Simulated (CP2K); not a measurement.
# C2HBF (SMILES C#C[B]F): UMP2/STO-3G (lebedev grid 302, ngrids 4, radial grid 100)

What is the vertical ionisation energy of C2HBF at UMP2/STO-3G (lebedev grid 302, ngrids 4, radial grid 100)? 

Program for the calculation: CP2K 2026.2.

3 further runs of the same task are left out: 1 that didn't finish, 2 set aside as unsound or not needed.

## Step 1: Starting point

C2HBF: 5 atoms, total charge 0, spin state doublet. SMILES: `C#C[B]F`. Geometry: relaxed at GFN2-xTB.

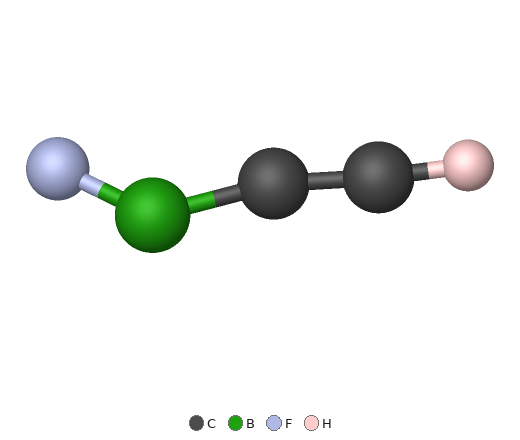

The structure, seen from a chosen angle (carbon dark grey, boron green, fluorine light blue, hydrogen pink).

## Step 2: The energy at UMP2/STO-3G (lebedev grid 302, ngrids 4, radial grid 100)

molecule.pdb reads:

```
HETATM    1 C    MOL A   1       0.474   1.183  -0.300  1.00  0.00           C
HETATM    2 C    MOL A   1       0.055   0.072  -0.014  1.00  0.00           C
HETATM    3 B    MOL A   1      -0.121  -1.312   0.405  1.00  0.00           B
HETATM    4 F    MOL A   1      -1.161  -2.104   0.468  1.00  0.00           F
HETATM    5 H    MOL A   1       0.753   2.162  -0.559  1.00  0.00           H
END
```

calc.inp reads:

```
&GLOBAL
    PROJECT calc
    RUN_TYPE ENERGY
    PRINT_LEVEL MEDIUM
&END GLOBAL

&FORCE_EVAL
    METHOD QS
    &DFT
        BASIS_SET_FILE_NAME ./sto_3g.basis
        POTENTIAL_FILE_NAME POTENTIAL
        MULTIPLICITY 2
        LSD T
        &QS
            METHOD GAPW
            EPS_DEFAULT 1.0E-10
        &END QS
        &MGRID
            CUTOFF 280
            REL_CUTOFF 50
            NGRIDS 4
        &END MGRID
        &POISSON
            PERIODIC NONE
            POISSON_SOLVER WAVELET
        &END POISSON
        &SCF
            SCF_GUESS ATOMIC
            EPS_SCF 1.0E-07
            MAX_SCF 30
            &OT
                MINIMIZER CG
                PRECONDITIONER FULL_ALL
            &END OT
            &OUTER_SCF
                EPS_SCF 1.0E-07
                MAX_SCF 10
            &END OUTER_SCF
        &END SCF
        &XC
            &XC_FUNCTIONAL NONE
            &END XC_FUNCTIONAL
            &HF
                FRACTION 1
                &SCREENING
                    EPS_SCHWARZ 1.0E-09
                &END SCREENING
                &MEMORY
                    MAX_MEMORY 1050
                &END MEMORY
            &END HF
            &WF_CORRELATION
                &MP2
                    METHOD DIRECT_CANONICAL
                &END MP2
                MEMORY 900
            &END WF_CORRELATION
        &END XC
        &PRINT
            &MOMENTS
                PERIODIC F
                REFERENCE COM
                MAX_MOMENT 1
            &END MOMENTS
            &MO_CUBES
                NLUMO 1
                NHOMO -1
                WRITE_CUBE F
            &END MO_CUBES
            &HIRSHFELD OFF
            &END HIRSHFELD
        &END PRINT
    &END DFT
    &SUBSYS
        &CELL
            ABC 11.3 11.3 11.3
            PERIODIC NONE
        &END CELL
        &TOPOLOGY
            COORD_FILE_NAME molecule.pdb
            COORD_FILE_FORMAT PDB
            CONN_FILE_FORMAT OFF
            &CENTER_COORDINATES
            &END CENTER_COORDINATES
        &END TOPOLOGY
        &KIND C
            BASIS_SET STO-3G
            POTENTIAL ALL
            LEBEDEV_GRID 302
            RADIAL_GRID 100
        &END KIND
        &KIND B
            BASIS_SET STO-3G
            POTENTIAL ALL
            LEBEDEV_GRID 302
            RADIAL_GRID 100
        &END KIND
        &KIND F
            BASIS_SET STO-3G
            POTENTIAL ALL
            LEBEDEV_GRID 302
            RADIAL_GRID 100
        &END KIND
        &KIND H
            BASIS_SET STO-3G
            POTENTIAL ALL
            LEBEDEV_GRID 302
            RADIAL_GRID 100
        &END KIND
    &END SUBSYS
&END FORCE_EVAL
```

Started as:

```sh
$ OMP_NUM_THREADS=1 cp2k.psmp -i calc.inp -o calc.out
```

Output:

```text
CP2K| version string:                                       CP2K version 2026.2
[...]
 GLOBAL| Method name                                                        CP2K
[...]
 GLOBAL| Run type                                                         ENERGY
[...]
 DFT| Spin unrestricted (spin-polarized) Kohn-Sham calculation               UKS
 DFT| Multiplicity                                                             2
[...]
 DFT| Charge                                                                   0
[...]
 QS| Method:                                                                GAPW
[...]
 QS| Density cutoff [a.u.]:                                                140.0
[...]
 QS| Relative density cutoff [a.u.]:                                        25.0
[...]
                             - Atoms:                                          5
[...]
                             - Spherical basis functions:                     21
[...]
 Number of electrons:                                                         14
[...]
     1 OT CG       0.15E+00    1.2     0.31485077      -184.8807947634 -1.85E+02
[...]
    18 OT CG       0.90E-02    0.7     0.00000010      -197.7011029054  8.53E-14
  *** SCF run converged in    18 steps ***
[...]
  Overlap energy of the core charge distribution:               0.00006230439174
  Self energy of the core charge distribution:               -180.45169469057691
  Core Hamiltonian energy:                                    -22.88252366619034
  Hartree energy:                                              55.56000789249998
  Exchange-correlation energy:                                  0.00000000000000
  Hartree-Fock Exchange energy:                               -24.99327667478639
[...]
                     Mulliken Population Analysis
 #  Atom  Element  Kind  Atomic population (alpha,beta) Net charge  Spin moment
       1     C        1         3.619958     2.475974    -0.095932     1.143984
       2     C        1         2.591978     3.578371    -0.170349    -0.986393
       3     B        2         2.799694     1.867586     0.332720     0.932107
       4     F        3         4.585600     4.587312    -0.172912    -0.001712
       5     H        4         0.402770     0.490756     0.106474    -0.087986
 # Total charge and spin       14.000000    13.000000     0.000000     1.000000
[...]
  Dipole moment [Debye]
    X=  0.4507508E+00 Y=  0.5483826E+00 Z= -0.9079309E-01  Total=      0.7156418
[...]
 HOMO - LUMO gap [eV] :   17.138681
[...]
 ENERGY| Total FORCE_EVAL ( QS ) energy [hartree]           -197.860916939762006
[...]
```

Wall time 57 s (1 thread of Arm Neoverse V2, shared host); peak memory 0.75 GiB.

## Step 3: The singlet cation

molecule.pdb is that of step 2.

gas.inp reads:

```
&GLOBAL
 PROJECT_NAME gas
 RUN_TYPE ENERGY
 PRINT_LEVEL MEDIUM
&END

&FORCE_EVAL
 METHOD QS
 &DFT
  BASIS_SET_FILE_NAME ./sto_3g.basis
  POTENTIAL_FILE_NAME POTENTIAL
  CHARGE 1
  &QS
   METHOD GAPW
   EPS_DEFAULT 1.0E-10
  &END
  &MGRID
   CUTOFF 280
   REL_CUTOFF 50
   NGRIDS 4
  &END
  &POISSON
   PERIODIC NONE
   POISSON_SOLVER WAVELET
  &END
  &SCF
   SCF_GUESS ATOMIC
   EPS_SCF 1.0E-07
   MAX_SCF 150
   ADDED_MOS 5
   &DIAGONALIZATION
    ALGORITHM STANDARD
   &END
   &MIXING
    METHOD DIRECT_P_MIXING
    ALPHA 0.4
   &END
  &END
  &XC
   &XC_FUNCTIONAL NONE
   &END
   &HF
    FRACTION 1
    &SCREENING
     EPS_SCHWARZ 1.0E-09
    &END
    &MEMORY
     MAX_MEMORY 1050
    &END
   &END
   &WF_CORRELATION
    &MP2
     METHOD DIRECT_CANONICAL
    &END
    MEMORY 900
   &END
  &END
  &PRINT
   &MOMENTS
    PERIODIC F
    REFERENCE COM
    MAX_MOMENT 1
   &END
   &MO ON
    ENERGIES T
    OCCUPATION_NUMBERS T
    NDIGITS 6
    &EACH
     QS_SCF 0
    &END
    ADD_LAST NUMERIC
   &END
   &HIRSHFELD OFF
   &END
  &END
 &END
 &SUBSYS
  &CELL
   ABC 11.3 11.3 11.3
   PERIODIC NONE
  &END
  &TOPOLOGY
   COORD_FILE_NAME molecule.pdb
   COORD_FILE_FORMAT PDB
   CONN_FILE_FORMAT OFF
   &CENTER_COORDINATES
   &END
  &END
  &KIND C
   BASIS_SET STO-3G
   POTENTIAL ALL
   LEBEDEV_GRID 302
   RADIAL_GRID 100
  &END
  &KIND B
   BASIS_SET STO-3G
   POTENTIAL ALL
   LEBEDEV_GRID 302
   RADIAL_GRID 100
  &END
  &KIND F
   BASIS_SET STO-3G
   POTENTIAL ALL
   LEBEDEV_GRID 302
   RADIAL_GRID 100
  &END
  &KIND H
   BASIS_SET STO-3G
   POTENTIAL ALL
   LEBEDEV_GRID 302
   RADIAL_GRID 100
  &END
 &END
&END
```

Started as:

```sh
$ OMP_NUM_THREADS=1 cp2k.psmp gas.inp > gas.out
```

Output:

```text
CP2K| version string:                                       CP2K version 2026.2
[...]
 GLOBAL| Method name                                                        CP2K
[...]
 GLOBAL| Run type                                                         ENERGY
[...]
 DFT| Spin restricted Kohn-Sham (RKS) calculation                            RKS
 DFT| Multiplicity                                                             1
[...]
 DFT| Charge                                                                   1
[...]
 QS| Method:                                                                GAPW
[...]
 QS| Density cutoff [a.u.]:                                                140.0
[...]
 QS| Relative density cutoff [a.u.]:                                        25.0
[...]
                             - Atoms:                                          5
[...]
                             - Spherical basis functions:                     21
[...]
 Number of electrons:                                                         26
[...]
     1 P_Mix/Diag. 0.40E+00    1.1     1.52646832      -192.9519667077 -1.93E+02
[...]
    28 DIIS/Diag.  0.20E-06    0.5     0.00000008      -197.4821191785 -8.53E-14
  *** SCF run converged in    28 steps ***
[...]
  Overlap energy of the core charge distribution:               0.00006230439174
  Self energy of the core charge distribution:               -180.45169469057691
  Core Hamiltonian energy:                                    -24.44609226915748
  Hartree energy:                                              56.94686028923521
  Exchange-correlation energy:                                  0.00000000000000
  Hartree-Fock Exchange energy:                               -24.34341850216038
[...]
                     Mulliken Population Analysis
 #  Atom  Element  Kind  Atomic population                           Net charge
       1     C        1          5.863674                              0.136326
       2     C        1          6.129190                             -0.129190
       3     B        2          4.208689                              0.791311
       4     F        3          9.013356                             -0.013356
       5     H        4          0.785091                              0.214909
 # Total charge                             26.000000                  1.000000
[...]
  Dipole moment [Debye]
    X=  0.2563456E+01 Y=  0.5520825E+00 Z=  0.3059522E+00  Total=      2.6400202
[...]
 ENERGY| Total FORCE_EVAL ( QS ) energy [hartree]           -197.708327919710143
[...]
```

It took 15 s on 1 thread of Arm Neoverse V2, shared host; peak memory 0.7 GiB.

## Step 4: Outcome

Level: UMP2/STO-3G (lebedev grid 302, ngrids 4, radial grid 100).

```
                                                                 quantity          value
                                              doublet C2HBF: total energy  -197.86092 Eh
   doublet C2HBF: dipole moment (of the density that the program reports)         0.72 D
doublet C2HBF: HOMO energy (Hartree–Fock orbitals) (highest over α and β)       -6.78 eV
 doublet C2HBF: LUMO energy (Hartree–Fock orbitals) (lowest over α and β)        5.74 eV
                                        doublet C2HBF: correlation energy     -159.8 mEh
                         doublet C2HBF: ⟨S²⟩ of the reference determinant          1.099
                                             singlet cation: total energy  -197.70833 Eh
                      singlet cation: HOMO energy (Hartree–Fock orbitals)      -17.12 eV
                      singlet cation: LUMO energy (Hartree–Fock orbitals)       -4.80 eV
                    singlet cation: HOMO–LUMO gap (Hartree–Fock orbitals)       12.32 eV
                                       singlet cation: correlation energy     -226.2 mEh
                       vertical ionisation energy (to the singlet cation)       4.152 eV
```

**Reading.** Removing an electron at fixed nuclei costs 4.15 eV (401 kJ/mol). Only the singlet of the ionised species was computed; a triplet could lie lower. In a minimal basis such a difference can be off by several eV, whatever the method. ⟨S²⟩ (doublet C2HBF) is 1.10 where a pure doublet has 0.75: the reference is spin-contaminated.
